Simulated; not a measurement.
Single-point calculation of TiS2

TiS2 (slab, 3 atoms in the cell), computed with DFT, PBE, plane waves, PAW, no spin polarisation.

The geometry comes from this level: r2SCAN (a point of a series of strains). It belongs to a series of runs on one base structure; here: uniaxial_x strain -2.0%. Figures and captions count atoms from 1; the log counts them from 0 in places.

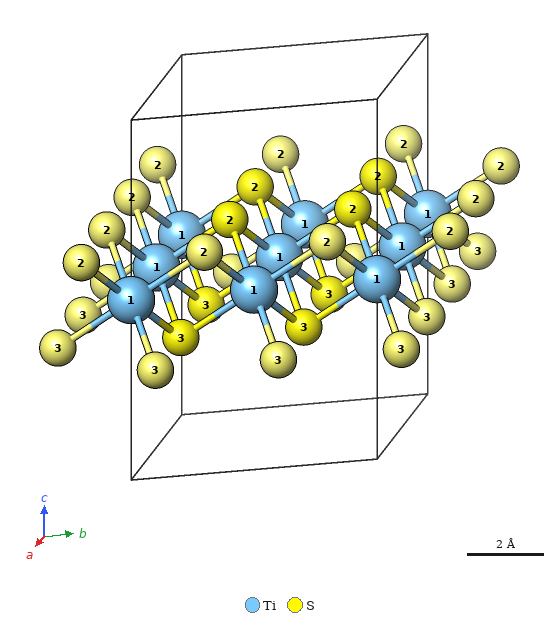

The structure as given in the input (ball-and-stick view of the 2 × 2 repeat of the cell, with the vacuum cut short, seen slightly off an axis; neighbours outside the cell are drawn fainter; atoms are numbered from 1 in the order of the input). An atom can appear more than once, as a periodic image. Near neighbours in the periodic cell (some may lie outside the picture): Ti has 6 S at 2.41 to 2.43 Å; S has 3 Ti at 2.41 to 2.43 Å.

## The input
```yaml
crystal:
  lattice:
    - [3.3569897473, 0.0, 0.0]
    - [-1.6784948736, 2.9665697974, 0.0]
    - [0.0, 0.0, 30.1131831856]
  atoms:
    - { symbol: Ti, position: [0.0, 0.0, 0.2988724222] }
    - { symbol: S, position: [0.3322057169, 0.6644114339, 0.345849747] }
    - { symbol: S, position: [0.6677942831, 0.3355885661, 0.2518950974] }
  periodic: [true, true, false]
kpoints:
  mp_grid: { grid: [12, 12, 1] }
  band_path:
    path:
      - [0.0, 0.0, 0.0]
      - [0.5, 0.0, 0.0]
      - [0.3333333333, 0.3333333333, 0.0]
      - [0.0, 0.5, 0.0]
    npoints: 1
hamiltonian:
  xc: pbe
scf:
  occupations: { method: fermi_dirac, width: 0.02 }
  n_extra_bands: 4
output:
  forces: true
  stress: true
  eigenvalues: true
  write_density: true
  write_potential: true
  elf: true
  volumetric_format: npy
```

Run on 2 threads of AMD EPYC (Zen 3), 396 GiB of memory available, shared host.

Command:
```bash
dft run input.yaml --threads 2 --pin off --max-ram 28569MiB --backend cpu --events-out ev --progress --plain --runs-dir out
```

## What the program printed
```
scf.n_extra_bands = 4 over 12 filled bands (N_el = 24.0): the run solves 16 bands
Engine: dft, x86_64-unknown-linux-gnu
Pseudopotentials: kind: paw
Pseudopotential: Ti, paw, valence charge 12, recommended cutoff 420 eV (normal), Ti.paw
Pseudopotential: S, paw, valence charge 6, recommended cutoff 420 eV (normal), S.paw
Functional definition: PBE
  parameter kappa = 0.804
  parameter beta = 0.06672455060314922
  exchange = pbe_x(kappa = kappa, mu = beta*pi^2/3)
  correlation = pbe_c(beta = beta)
Crystal: 3 atoms, lattice volume = 299.889 Å³
Basis set: ecut = 420 eV, 5889 PW (Γ), exchange–correlation on 48×48×432 points (8 copies of the dense FFT grid, shifted against one another)
Bands: 16, of which v1, the nominal top of the filled ones, is band 12 counted from 1 (11 counted from 0)
Symmetry: 4 space group operations
Space group: C2/m (ITA 12), of the structure as read, at distance tolerance 6.7e-5 Å
k-points: 43 of 144
Non-local potential: Ti, projectors of the file, l = 0: 3, l = 1: 2, l = 2: 3, l = 3: 1
Non-local potential: S, projectors of the file, l = 0: 2, l = 1: 2, l = 2: 2
PAW form: soft (Blöchl's): semilocal exchange-correlation on the pseudo side does not see the compensation charge
PAW one-centre angular grid: Ti, 590 points (default); XC on 64 Gauss nodes
PAW one-centre angular grid: S, 110 points (default); XC on 64 Gauss nodes
Initial density: superposition of atomic densities (neutral atoms: chi_scale 0, normalization atom), corrected by the library's trained network
Initial wavefunctions: pseudopotential atomic-orbital guess
Functional: x = pbe(κ = 0.804, μ = 0.2195149727645171), c = pbe(β = 0.06672455060314922)
SCF iter   1: F=—  HF=-4307.683857 eV  |F-HF|=—  |Δ(HF+E_count)|=         —  Δρ=1.41e-3  dr2=1.20e-2  ethr=1.77e-3  ⟨swp⟩=13.9  Hψ=6356  notcnv=0
preconditioner: auto → LDOS  [insulator: Δε(μ)=0.105 eV  Ē_g=7.008 eV  σ=0.020 eV  W_gap=0.62  n_scr=16 (ndim 8)  ℏωp=8.6 eV  f_vac=0.776  D(μ)=0.56/eV (n_scr^D=4)  ε∞_Penn≈2.5  β→1.0]
SCF iter   2: F=—  HF=-4307.687244 eV  |F-HF|=—  |Δ(HF+E_count)|=   3.39e-3  Δρ=2.32e-3  dr2=3.73e-2  ethr=5.01e-5  ⟨swp⟩=4.6  Hψ=2285  notcnv=0
SCF iter   3: F=—  HF=-4307.683201 eV  |F-HF|=—  |Δ(HF+E_count)|=   4.04e-3  Δρ=3.63e-4  dr2=8.57e-4  ethr=5.01e-5  ⟨swp⟩=2.8  Hψ=1213  notcnv=0
SCF iter   4: F=—  HF=-4307.683086 eV  |F-HF|=—  |Δ(HF+E_count)|=   1.15e-4  Δρ=5.00e-5  dr2=9.21e-6  ethr=3.57e-6  ⟨swp⟩=3.3  Hψ=1291  notcnv=0
SCF iter   5: F=—  HF=-4307.683010 eV  |F-HF|=—  |Δ(HF+E_count)|=   7.64e-5  Δρ=6.91e-6  dr2=1.52e-7  ethr=3.84e-8  ⟨swp⟩=3.7  Hψ=1595  notcnv=0
SCF iter   6: F=-4307.683010 eV  HF=-4307.683010 eV  |F-HF|=1.70e-8  |Δ(HF+E_count)|=   2.85e-7  Δρ=1.98e-6  dr2=1.45e-8  ethr=4.17e-10  ⟨swp⟩=17.9  Hψ=7471  notcnv=0
SCF 1 converged in 6 iterations: F = -4307.683010 eV  dr2 = 1.45e-8
  greatest PAW one-centre occupation: 0.999 electrons in one spin orbital (limit 2), on the Ti atom at site 0 (counted from 0), in its partial waves of l = 0
NSCF: frozen V_eff on 4 k-points
SCF converged after 6 iterations
Free energy (F): -4307.683010 eV
Harris-Foulkes:  -4307.683010 eV  (|F-HF|=1.70e-8)
Internal energy: -4307.682206 eV  (E = F + TS)
E sigma→0 (E₀):  -4307.682608 eV
Entropy (-TS):   -0.000804 eV (-0.268 meV/atom)
Fermi energy:    -5.724318 eV
--- Per-component energies (eV) ---
  E_band       = -540.568433
  E_kinetic    = 485.725101
  E_local      = -33837.147571  (includes V_loc(G=0)·N_el)
  E_nonlocal   = 62.647939
  E_hartree    = 16612.282345
  E_xc         = -292.510180
  E_vxc        = -297.838764  (∫ρ·V_xc dr)
  E_paw        = -2246.818220  (= ΣΔE_a)
  E_vpaw       = -178.521151  (= ΣTr[D̂ρ^β])
  E_aug_tail   = 0.000134  (compensation charges beyond the density's cutoff)
  E_ewald      = 14908.138246
  E_smearing   = -0.000804  (= −TS)
  E_closure    = -0.000000  (closes the sum)
  Σ components = -4307.683010   (vs F -4307.683010, Δ=0.00e0)
--- Forces (eV/Å), atoms counted from 1 ---
  atom   1  Ti    -0.00000000     0.00000000     0.00000000
  atom   2  S     -0.00000000    -0.01135119     0.17976403
  atom   3  S      0.00000000     0.01135119    -0.17976403
  max |Σ_I F_I| component: 1.73e-18 eV/Å
--- 2D stress c σ (N/m, compression-positive) ---
        1.675032      -0.000000       0.000000
       -0.000000       0.460183       0.000000
        0.000000       0.000000       0.000000
  P = ½ c Tr σ = 1.0676 N/m
--- Band table (eV; the first three rows and the last of 43) ---
  k-point 0: bands = ["-63.4036", "-39.6434", "-39.5893", "-39.5822", "-19.3831", "-18.1276", "-10.4097", "-8.6194", "-8.4986", "-7.2046", "-5.7872", "-5.6546", "-5.3572", "-5.2598", "-4.6611", "-2.0977"]
  k-point 1: bands = ["-63.4028", "-39.6417", "-39.5982", "-39.5841", "-19.3027", "-18.1027", "-10.3177", "-8.8649", "-8.4683", "-7.0042", "-6.5023", "-6.0548", "-5.1724", "-4.8725", "-4.4924", "-2.4034"]
  k-point 2: bands = ["-63.4005", "-39.6384", "-39.6213", "-39.5893", "-19.0729", "-18.0337", "-10.0568", "-9.3151", "-8.3965", "-7.6269", "-6.7575", "-6.5284", "-5.2339", "-4.4557", "-4.2005", "-2.8390"]
  k-point 42: bands = ["-63.3901", "-39.7013", "-39.6476", "-39.6112", "-17.8328", "-17.6983", "-10.2343", "-10.0213", "-8.8911", "-8.5234", "-8.4806", "-7.6254", "-4.7438", "-4.2888", "-3.9637", "-2.9488"]
```

## File bands.tsv
```
# k_distance	band_0	band_1	band_2	band_3	band_4	band_5	band_6	band_7	band_8	band_9	band_10	band_11	band_12	band_13	band_14	band_15
# fermi_ev = -5.724318
# lock_threshold_ev = 1e-6
# [0, 0, 0] at k_distance = 0.000000
# [0.5, 0, 0] at k_distance = 1.075248
# [0.3333333333, 0.3333333333, 0] at k_distance = 1.689804
# [0, 0.5, 0] at k_distance = 2.313695
# levels_relative_to = fermi_ev
# free_energy_ev = -4307.683010
# largest_residual_norms_ev = 6.792e-4 2.394e-3 1.680e-3 2.231e-3 1.889e-3 1.803e-3 2.224e-3 2.764e-3 1.431e-3 3.045e-3 2.792e-3 2.776e-3 3.343e-3 2.437e-3 4.048e-3 3.480e-3
0.000000	-57.679247	-33.919037	-33.865003	-33.857833	-13.658831	-12.403275	-4.685395	-2.895066	-2.774293	-1.480270	-0.062915	0.069767	0.367139	0.464528	1.063234	3.626639
1.075248	-57.665770	-34.000897	-33.900819	-33.885115	-12.148590	-11.910803	-5.319726	-4.134970	-2.928373	-2.837004	-1.953879	-1.492731	0.030242	1.483197	1.908286	3.613414
1.689804	-57.664574	-33.957968	-33.957470	-33.886107	-11.924148	-11.890133	-4.264206	-4.264108	-4.109449	-2.712356	-2.507524	-2.420357	1.115611	1.582211	1.637871	3.210226
2.313695	-57.667076	-33.998896	-33.891565	-33.886476	-12.184223	-11.988862	-5.323913	-4.152074	-2.909436	-2.698175	-2.034449	-1.301211	0.007404	1.468738	1.857327	3.651767
```

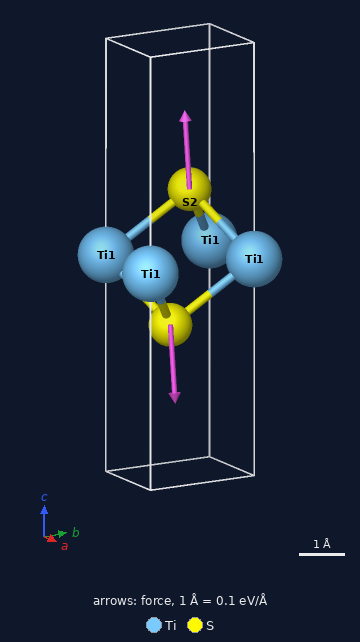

Forces on the atoms as pink arrows (ball-and-stick view of the cell of the calculation, with the vacuum cut short, seen slightly off an axis; atoms are numbered from 1 in the order of the input). The largest act on S2, S3 (0.18 eV/Å). The geometry is not a stationary point of this energy.

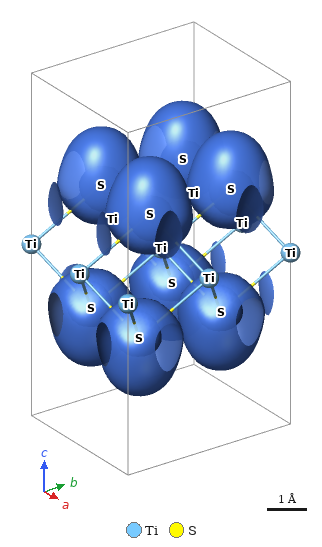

Isosurface of the ELF at 0.75 (blue), seen slightly off an axis. Core shells and regions of very low density are left out. Sticks mark near contacts. Along the contacts the grid gives the following. Ti–S (2.41 Å): the ELF is about 0.50 at the midpoint. The fields are those of the smooth PAW valence density.

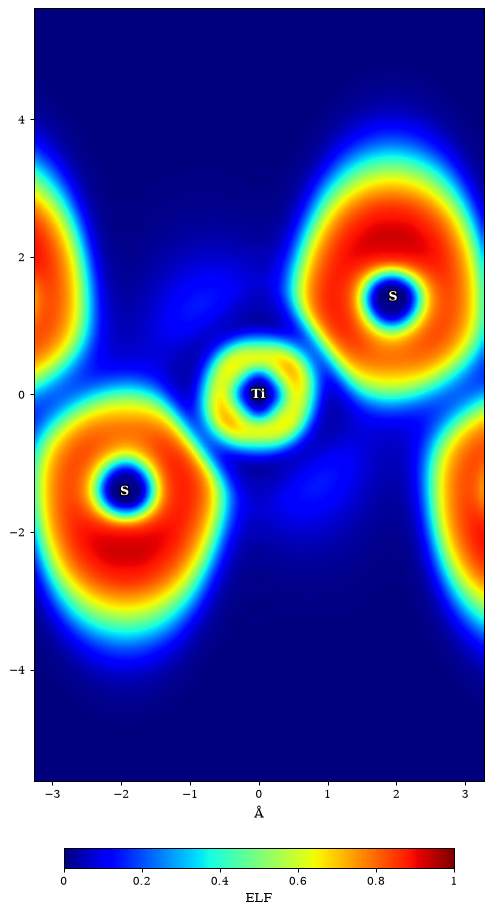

ELF on the (110) plane of the calculation cell, a cut from vacuum to vacuum. Ti–S (2.41 Å): the ELF is about 0.50 at the midpoint. The strong features right at Ti lie inside the PAW spheres (semicore, d or f shells) and say nothing about bonding.

## Key numbers

```tsv
quantity	value
outcome	converged
electrons treated	24
free energy	−4307.6830 eV
Fermi energy	−5.724 eV
band gap	none (metallic)
largest force (length of the vector)	0.180 eV/Å
wall time	5.9 s (CPU time 11 s)
peak memory	0.73 GiB
```
